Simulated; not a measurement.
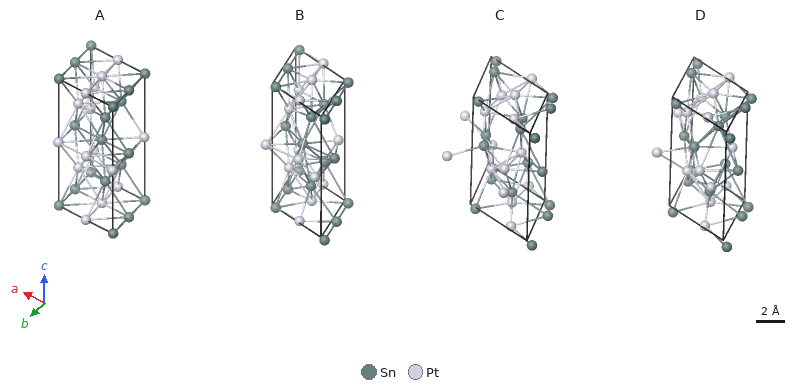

4 geometries from one relaxation of crystalline SnPt (a generated structure, set up in P1) (coarse preliminary run), in shuffled order. The picture is a ball-and-stick view of the cell of the calculation (origin shifted), seen from a free direction.

Case: elements placed on the hcp lattice with unlike neighbours.

Theory: DFT PBE, scalar-relativistic, plane waves, PAW. Settings: plane-wave cutoff 420 eV; k-point mesh 3 × 3 × 2; occupations gaussian; smearing width 0.1 eV; mesh shifted by (0, 0, 0.5); no spin polarisation; cell and atoms relaxed; force threshold 0.04 eV/Å; at most 50 steps.

**Put them in the order of the run, from the start to the converged end.**

A, B, D, C. They are steps 0, 5, 15, 27, at +8.036 eV per cell of the calculation, +2.769 eV per cell of the calculation, +1.295 eV per cell of the calculation relative to the last. The energy falls by 8.036 eV per cell of the calculation in 24 accepted moves (27 points after the start). Largest force component: 1 eV/Å at the start, 0.011 eV/Å at the end. The pressure goes from −9.91 to 0.01 GPa. The line search rejected the trial step at point 8 of the run. At 2 points the geometry stayed and the basis and grid were re-selected for the new cell (energy shift of 0.160 eV per cell of the calculation at most each time). A Sn atom moves most relative to the cell: 1.96 Å roughly along [3 3 1]. By element the largest moves are Sn 1.96 Å, Pt 1.88 Å. Cell: a 6.314 → 7.759 Å (+22.9 %), b 6.314 → 7.027 Å (+11.3 %), c 10.102 → 8.522 Å (−15.6 %), α 90.0° → 91.5°, β 90.0° → 90.7°, γ 120.0° → 137.4°. Volume −10.0 %. Some distances before and after: Pt–Pt 5.384 → 2.897 Å, Pt–Pt 5.421 → 3.085 Å, Sn–Sn 3.114 → 5.314 Å, Pt–Sn 3.210 → 5.231 Å. Bond angles that change, for instance: Pt–Sn–Pt 119.7° → 59.7°, Pt–Sn–Pt 120.6° → 67.2°, Sn–Pt–Pt 90.3° → 141.4°. The space group (tolerance 0.01 Å) goes from P1 (No. 1) to P-1 (No. 2).

Run time: the PBE cell relaxation behind this (16 atoms in its input) took 3.8 min (wall time) on 4 threads of Intel Xeon 6975P-C (Granite Rapids), with a peak memory of 1.5 GiB. The command was `dft run input.yaml --threads 4 --pin off --max-ram 9216MiB --backend cpu --events-out ev --progress --plain --runs-dir out`. The host was shared with other jobs. The program was a development build.
